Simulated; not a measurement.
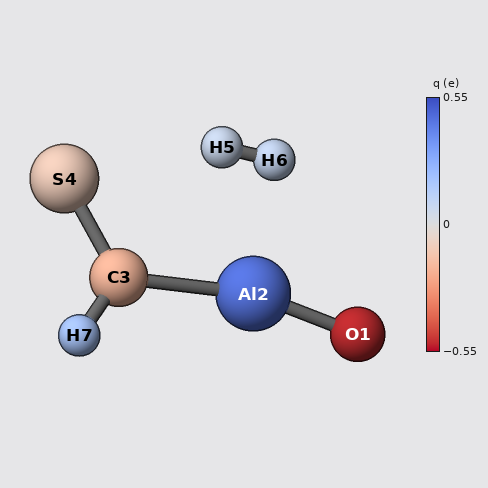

Atoms are coloured by their Mulliken charges. Computed geometry: PBE0-D4/def2-TZVP optimisation. No frequency run is at hand to confirm it as a minimum. Method: RKS PBE0-D4/def2-TZVP.

Which atom carries the highest charge (most positive or least negative)?

Answer. Al2 (0.44 e).

And the lowest?

Answer. O1 (−0.50 e).

List the Mulliken charges.

```csv
atom,value (e)
O1,−0.50
Al2,0.44
C3,−0.18
S4,−0.10
H5,0.07
H6,0.09
H7,0.18
```

Mulliken values depend strongly on the basis set and can even reverse the polarity of a bond.

Timing: the PBE0-D4/def2-TZVP run behind this (7 atoms in its input) took 35 s on 2 threads of Arm Neoverse V1. The host was shared with other jobs. The program was a development build.
